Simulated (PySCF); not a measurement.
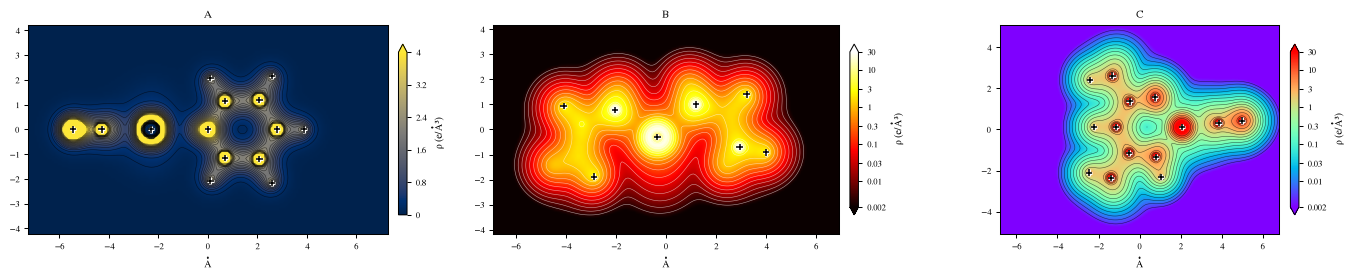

The electron density of 3 systems, each on a plane through atoms (crosses mark nuclei in the plane).

These are results of PySCF 2.14.0, CAM-B3LYP/def2-SVPD, SCF density, gas phase, scalar-relativistic core potentials on the heavy atoms, not measurements.

System 1: C₆H₁₆Cl₂N₂Sn (SnCl2(NHiPr)2), the plane of atoms N4, Sn1 and N16. Geometry: PBE0-D3(BJ)/def2-SVP; core potentials replace the inner electrons of Sn.

```csv
atom,x (Å),y (Å),z (Å)
Sn,0.1272,-0.0015,0.2334
Cl,-0.0659,-0.3436,2.5560
Cl,2.4442,0.2949,-0.0728
N,-0.9596,1.6059,-0.3134
C,-0.5046,2.9776,-0.0948
C,0.4609,3.4604,-1.1725
C,0.0913,3.1259,1.2955
H,-1.3057,1.4808,-1.2639
H,-1.4108,3.6128,-0.1368
H,1.3907,2.8699,-1.1503
H,0.7218,4.5208,-1.0292
H,0.0161,3.3592,-2.1755
H,1.0516,2.5861,1.3725
H,0.2983,4.1826,1.5179
H,-0.5887,2.7339,2.0653
N,-0.5493,-1.5484,-0.8719
C,-0.2386,-2.9430,-0.5642
C,-1.1344,-3.5278,0.5227
C,1.2314,-3.0978,-0.2145
H,-1.5460,-1.4273,-1.0488
H,-0.4163,-3.5104,-1.4985
H,-0.9648,-3.0117,1.4814
H,-0.9350,-4.6011,0.6688
H,-2.1990,-3.4190,0.2611
H,1.4589,-2.6279,0.7586
H,1.4991,-4.1610,-0.1287
H,1.8746,-2.6359,-0.9770
```

System 2: C₁₀H₅NO₅W (W(py)(CO)5), the plane of atoms W1, N2 and C3. Geometry: PBE0-D3(BJ)/def2-SVP; core potentials replace the inner electrons of W.

| atom | x (Å) | y (Å) | z (Å) |
| --- | --- | --- | --- |
| W | -0.0160 | 0.0037 | -1.6949 |
| N | -0.0035 | -0.0045 | 0.6026 |
| C | 0.7736 | -0.8579 | 1.2879 |
| C | 0.8123 | -0.8965 | 2.6758 |
| C | 0.0132 | -0.0145 | 3.3978 |
| C | -0.7945 | 0.8723 | 2.6913 |
| C | -0.7725 | 0.8441 | 1.3029 |
| H | 1.3882 | -1.5357 | 0.6917 |
| H | 1.4654 | -1.6141 | 3.1749 |
| H | 0.0195 | -0.0183 | 4.4900 |
| H | -1.4417 | 1.5861 | 3.2034 |
| H | -1.3944 | 1.5259 | 0.7189 |
| C | -0.0259 | 0.0104 | -3.6939 |
| O | -0.0321 | 0.0148 | -4.8461 |
| C | 2.0434 | 0.0197 | -1.7262 |
| O | 3.1894 | 0.0268 | -1.7702 |
| C | -2.0752 | -0.0096 | -1.7119 |
| O | -3.2214 | -0.0120 | -1.7488 |
| C | -0.0300 | 2.0620 | -1.7245 |
| O | -0.0498 | 3.2080 | -1.7690 |
| C | -0.0102 | -2.0548 | -1.7312 |
| O | -0.0018 | -3.2009 | -1.7774 |

System 3: C₆H₈CuNO₂ (SMILES CC1=CC(C)=[NH]->[Cu](<-[C-]#[O+])[O]1), the plane of atoms C6, C7 and H13. Geometry: PBE0-D3(BJ)/def2-SVP.

```yaml
atoms:
  - { symbol: Cu, position_ang: [-0.9488, -2.0239, 0.0093] }
  - { symbol: O, position_ang: [0.9388, -1.5310, -0.0060] }
  - { symbol: C, position_ang: [1.3462, -0.3321, -0.0058] }
  - { symbol: C, position_ang: [2.8437, -0.1643, -0.0179] }
  - { symbol: C, position_ang: [0.5369, 0.8158, 0.0047] }
  - { symbol: C, position_ang: [-0.8744, 0.8417, 0.0149] }
  - { symbol: C, position_ang: [-1.5509, 2.1894, 0.0177] }
  - { symbol: N, position_ang: [-1.6386, -0.2323, 0.0192] }
  - { symbol: H, position_ang: [3.1615, 0.8861, -0.0207] }
  - { symbol: H, position_ang: [3.2684, -0.6714, 0.8623] }
  - { symbol: H, position_ang: [3.2546, -0.6726, -0.9039] }
  - { symbol: H, position_ang: [1.0453, 1.7798, 0.0032] }
  - { symbol: H, position_ang: [-0.8317, 3.0172, 0.0418] }
  - { symbol: H, position_ang: [-2.2144, 2.2791, 0.8926] }
  - { symbol: H, position_ang: [-2.1765, 2.2997, -0.8827] }
  - { symbol: H, position_ang: [-2.6277, 0.0010, 0.0254] }
  - { symbol: C, position_ang: [-1.5839, -3.7047, 0.0115] }
  - { symbol: O, position_ang: [-2.0049, -4.7605, 0.0121] }
```

Which map belongs to which system?

Panel A is system 2, C₁₀H₅NO₅W: the plane holds W, N, C, H and O. C–O (1.15 Å): ρ at the midpoint is about 3.8 e/Å³. Panel B is system 1, C₆H₁₆Cl₂N₂Sn: the plane holds Sn, N, C and H. Sn–N (2.02 Å): ρ is about 0.78 e/Å³ halfway. Panel C is system 3, C₆H₈CuNO₂: the plane holds Cu, O, C, N and H. C–O (1.14 Å): ρ is about 4 e/Å³ halfway.

Cost: 3 timed runs behind this (TDDFT CAM-B3LYP/def2-SVPD; inputs of 18 to 27 atoms) took 2.8 to 6.2 min of wall time each, on 2 threads of various Intel Xeon processors. The hosts were shared with other jobs, which can slow a run.
